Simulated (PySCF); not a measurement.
**C3H9P, SMILES `CP(C)C`: what the electrons do**

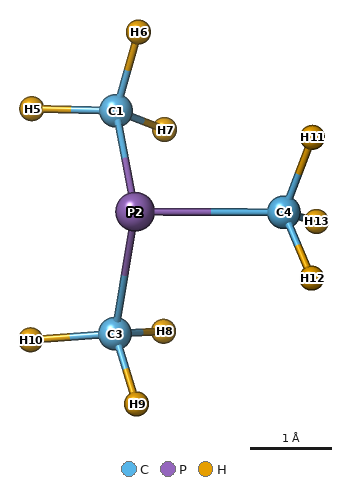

The molecule, with its atoms numbered as below. No frequency check shows the geometry to be a minimum.

Coordinates in Å:

```
C1      -0.6132   -1.4927    0.2892
P2       0.0000    0.0003   -0.6225
C3      -0.9863    1.2770    0.2895
C4       1.5994    0.2152    0.2893
H5      -1.6455   -1.6840    0.0039
H6      -0.0128   -2.3545    0.0044
H7      -0.5550   -1.3514    1.3677
H8      -0.8928    1.1558    1.3681
H9      -0.6354    2.2670    0.0041
H10     -2.0325    1.1883    0.0043
H11      2.2812   -0.5832    0.0042
H12      2.0455    1.1660    0.0045
H13      1.4478    0.1950    1.3679
```

## 1. Excited states

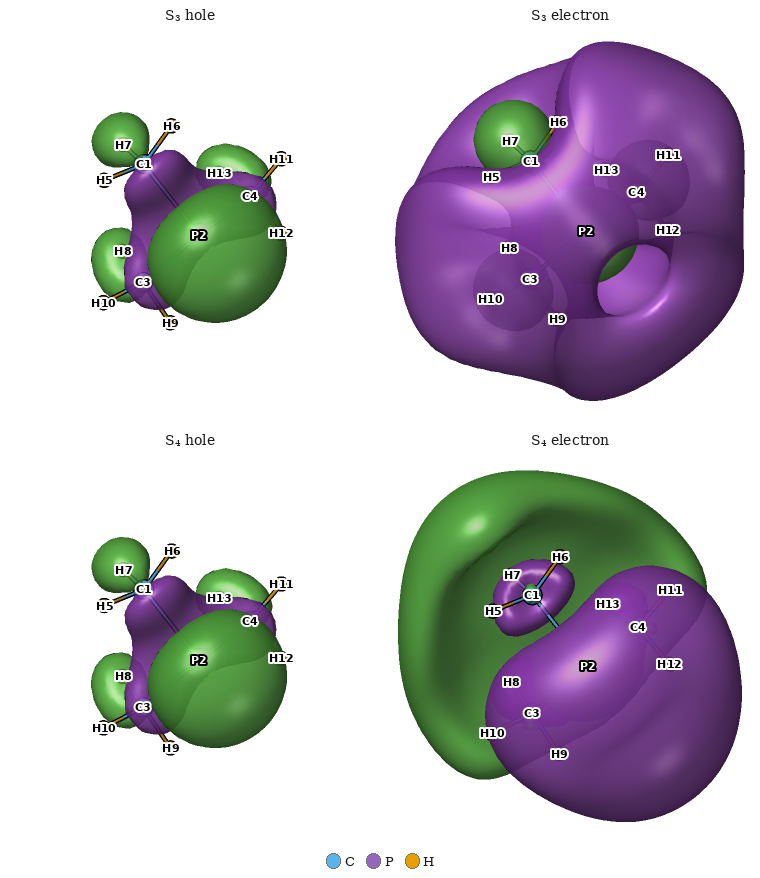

Leading natural transition orbitals (full linear response singlet states).

Computed with PySCF, ωB97X/def2-SVPD, geometry: GFN2-xTB.

Question: Describe these excited states.

Answer: By state:
- S₃: 7.01 eV (177 nm), f = 0.005, diffuse (Rydberg-like) orbital; the leading pair carries 99 %; hole on P2 (68 %) and C1, C3 and C4 (7 % each), electron on P2 (18 %), H5, H6, H9, H10, H11 and H12 (7 % each) and C1, C3 and C4 (7 % each) (atom shares of so diffuse an orbital are rough); their centroids lie 0.6 Å apart.
- S₄: 7.98 eV (155 nm), f = 0.380 (bright), diffuse (Rydberg-like) orbital; the leading pair carries 99 %; hole on P2 (67 %) and C1, C3 and C4 (7 % each), electron on P2 (36 %), H7, H8 and H13 (11 % each) and C1, C3 and C4 (5 % each) (atom shares of so diffuse an orbital are rough); their centroids lie 0.8 Å apart.

## 2. In an electric field

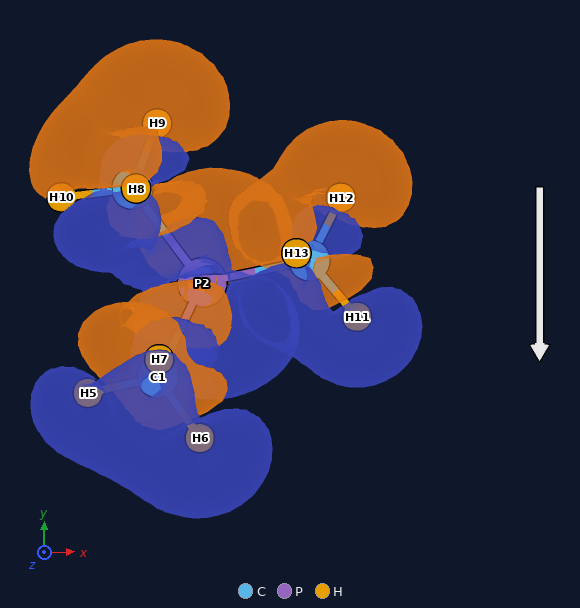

Change of the electron density in a uniform field of 0.41 V/Å along −y (arrow), surfaces at ±0.0015 e/Å³ (orange: gain, blue: loss).

Method: PBE/6-31+G*; geometry: GFN2-xTB; program: PySCF. The basis has diffuse s and p functions alone, which still leaves polarisabilities too small, most of all across bonds.

Question: How large is the response?

Answer: The induced dipole is 1.35 D (along the field); α along this axis, from the fields in both directions, is 67 bohr³ (9.9 Å³).

Question: Which atoms gain and lose the most charge?

Answer: Electrons gather most on H9 (Hirshfeld charge changes by −0.018 e) and leave H6 most (+0.016 e); 0.116 electrons are displaced in all.

## 3. Removing or adding an electron

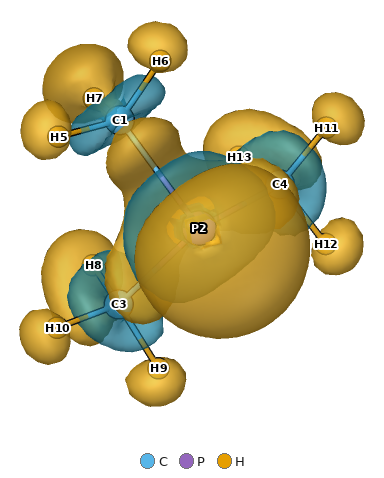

Fukui function f⁻ = ρ(N) − ρ(N−1) at fixed geometry, surfaces at ±0.02 e/Å³ (yellow positive, teal negative).

Computed with PySCF, PBE/def2-SVPD, geometry: GFN2-xTB.

Question: Which atoms respond most to the removal of an electron?

Answer: f⁻ (Hirshfeld-condensed) is largest on P2 (0.41); the vertical ionisation energy is 8.45 eV (the stability of the cation's solution wasn't checked). Condensed values hint at sites of electrophilic attack but needn't mark the atom that reacts. Orbital relaxation makes it negative in places (0.19 e in all).

```json
{"atom": "C1", "f⁻": "+0.06", "charge": "−0.15"}
{"atom": "P2", "f⁻": "+0.41", "charge": "+0.13"}
{"atom": "C3", "f⁻": "+0.06", "charge": "−0.15"}
{"atom": "C4", "f⁻": "+0.06", "charge": "−0.15"}
{"atom": "H5", "f⁻": "+0.04", "charge": "+0.04"}
{"atom": "H6", "f⁻": "+0.04", "charge": "+0.04"}
{"atom": "H7", "f⁻": "+0.06", "charge": "+0.03"}
{"atom": "H8", "f⁻": "+0.06", "charge": "+0.03"}
{"atom": "H9", "f⁻": "+0.04", "charge": "+0.04"}
{"atom": "H10", "f⁻": "+0.04", "charge": "+0.04"}
{"atom": "H11", "f⁻": "+0.04", "charge": "+0.04"}
{"atom": "H12", "f⁻": "+0.04", "charge": "+0.04"}
{"atom": "H13", "f⁻": "+0.06", "charge": "+0.03"}
```

## 4. Localised orbitals

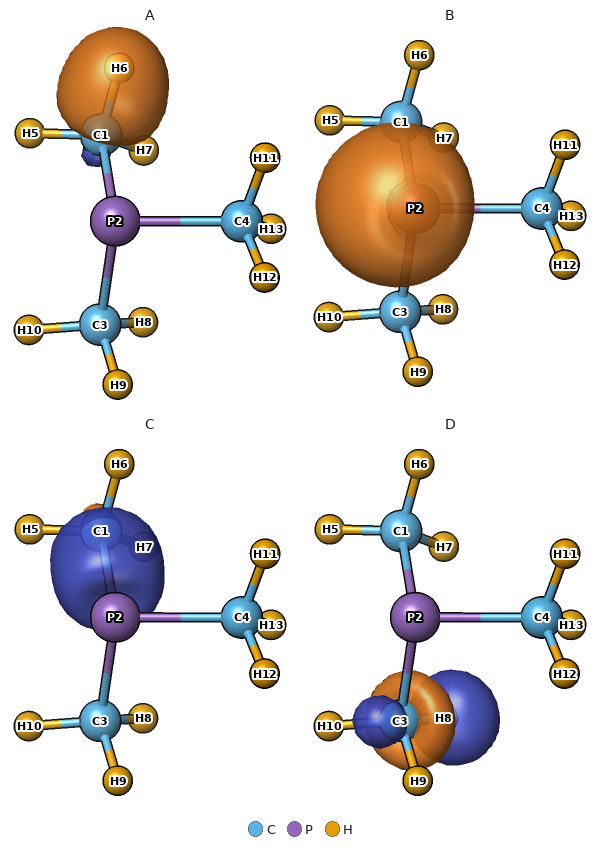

Intrinsic bond orbitals (IBO), occupied and valence-virtual; each surface holds about 70 % of the orbital's density. Energies are diagonal elements of the Fock matrix.

Computed with PySCF, TPSS/6-311+G**, geometry: GFN2-xTB.

Question: Name the orbitals, with their atomic make-up and energies.

Answer: By panel:
- A: σ bond C1–H6 (C1 57 %, H6 42 %; −12.0 eV)
- B: lone pair on P2 (sp0.9-type) (P2 98 %; −7.9 eV)
- C: σ bond C1–P2 (C1 58 %, P2 42 %; −11.2 eV)
- D: σ* orbital H8–C3 (H8 56 %, C3 43 %; 8.7 eV)

## 5. Stretching a bond

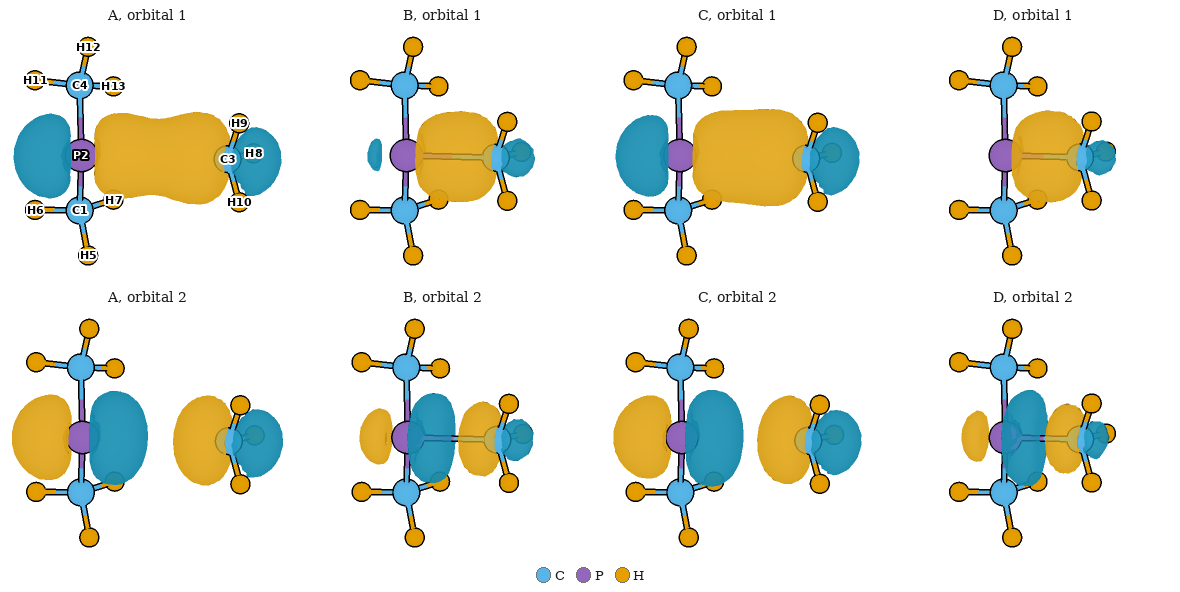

Rigid stretch of the P2–C3 bond. The two CASSCF(2,2) natural orbitals nearest half filling (orbital 1 the more occupied).

Level of theory: def2-SVP basis (PySCF), at a geometry from GFN2-xTB.

Question: The columns are at 1.68, 2.01, 2.84 and 3.29 Å, in some order. Assign them, and give the occupations.

Answer: A: 3.29 Å, occupations 1.52 and 0.48. B: 2.01 Å, occupations 1.97 and 0.03. C: 2.84 Å, occupations 1.76 and 0.24. D: 1.68 Å, occupations 1.99 and 0.01.

Question: Where does the UHF solution part from RHF?

Answer: Between 2.20 Å (⟨S²⟩ = 0, the two coincide) and 2.47 Å (⟨S²⟩ = 0.27); at 5.12 Å ⟨S²⟩ is 1.02 and UHF lies 4.8 eV below RHF.

Question: How much energy does the stretch cost?

Answer: By CASSCF, 2.9 eV from the lowest point of the scan (1.83 Å) to 5.12 Å; RHF gives 7.2 eV from its own lowest point. The fragments aren't relaxed and dynamic correlation is missing, so this isn't a bond dissociation energy.

The PySCF runs shown took 29 min, 33 s, 110 s, 54 s and 7.8 min on 1 thread of Arm Neoverse V1, with other jobs on the host.
